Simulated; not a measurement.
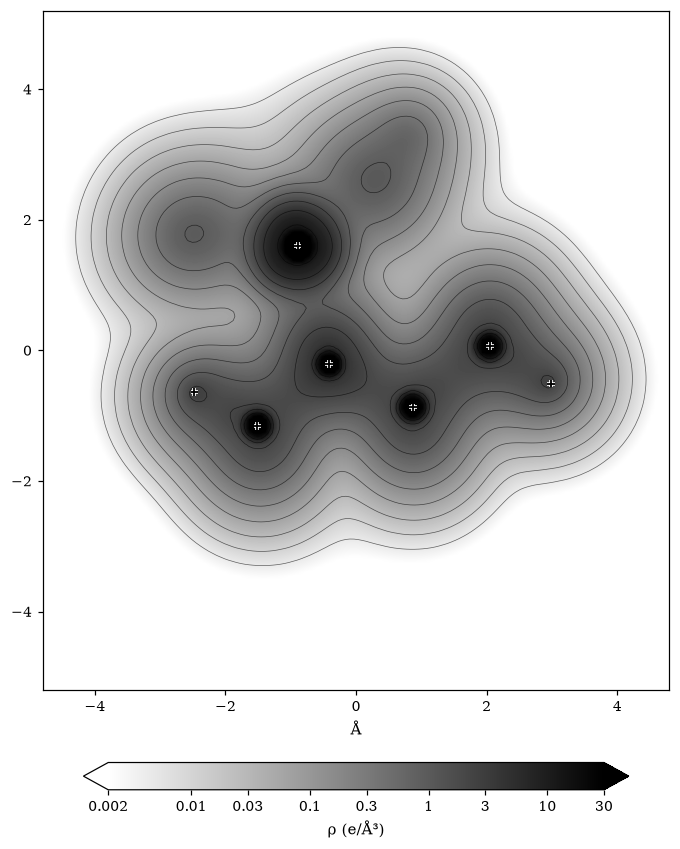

The electron density on a plane through atoms (crosses mark nuclei in the plane).

Level of theory: RKS PBE0-D4/def2-TZVPP.

Candidates:
A. C$_{3}$H$_{11}$NO$_{3}$Ti
B. C$_{3}$H$_{9}$FHfS$_{3}$ (SMILES C[S][Hf]([F])([S]C)[S]C)
C. C$_{9}$H$_{14}$ (SMILES CC(C)(C)C1C=CC=C1)

Which candidate gave the map?

Answer. Candidate A: C$_{3}$H$_{11}$NO$_{3}$Ti on the plane of atoms N3, C4 and H14, which holds C, N, Ti and H. C–N (1.44 Å): the density is about 2 e/Å³ at the midpoint. C–C (1.51 Å): ρ at the midpoint is about 1.7 e/Å³.

Cost: 3 timed runs behind this (PBE0-D4/def2-TZVPP single point) took 4.9 to 13 s of wall time each, on one NVIDIA H100 GPU, with 4 threads of AMD EPYC 7R13. Shared hosts and GPUs; development build.
